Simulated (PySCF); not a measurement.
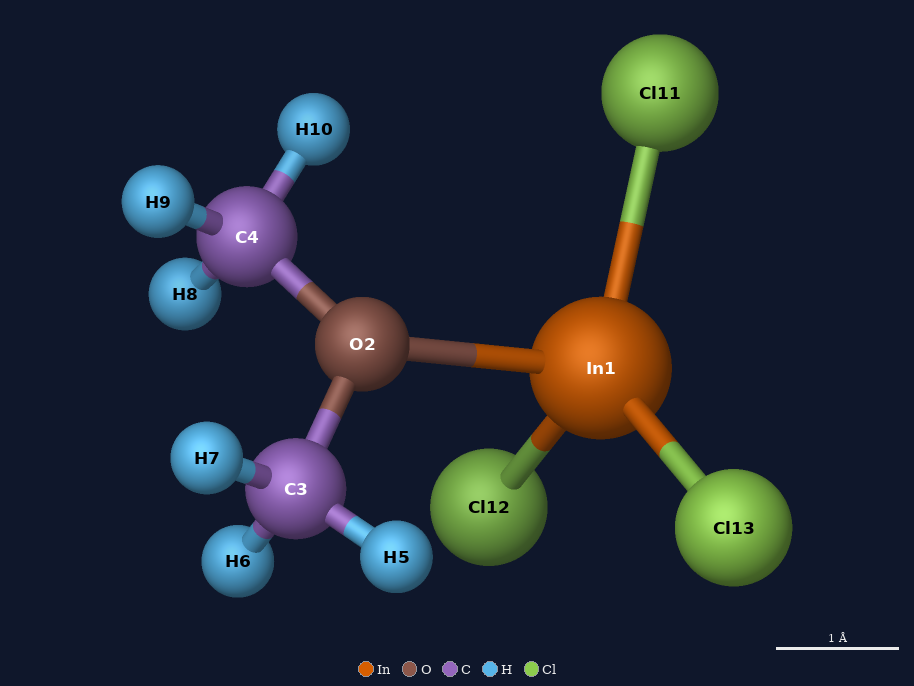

Atoms carry their numbers in the input. The computed structure is the end point of a PBE0-D3(BJ)/def2-SVP optimisation. No frequency run is at hand to confirm it as a minimum.

Give these bond angles: In1–O2–C3, In1–O2–C4, O2–In1–Cl11, O2–In1–Cl13, O2–C3–H5, O2–C3–H6, O2–C3–H7, O2–C4–H8, C3–O2–C4, Cl11–In1–Cl12, Cl11–In1–Cl13, Cl12–In1–Cl13.

```tsv
angle	degrees
In1–O2–C3	116.6
In1–O2–C4	116.4
O2–In1–Cl11	99.0
O2–In1–Cl13	97.4
O2–C3–H5	106.9
O2–C3–H6	110.5
O2–C3–H7	109.5
O2–C4–H8	110.6
C3–O2–C4	114.7
Cl11–In1–Cl12	117.8
Cl11–In1–Cl13	122.0
Cl12–In1–Cl13	115.8
```

The PBE0-D3(BJ)/def2-SVP geometry optimisation behind this (13 atoms in its input) took 7.7 min (wall time) on one thread of Arm Neoverse V2, with a peak memory of 0.63 GiB. The host was shared with other jobs, which can slow a run.
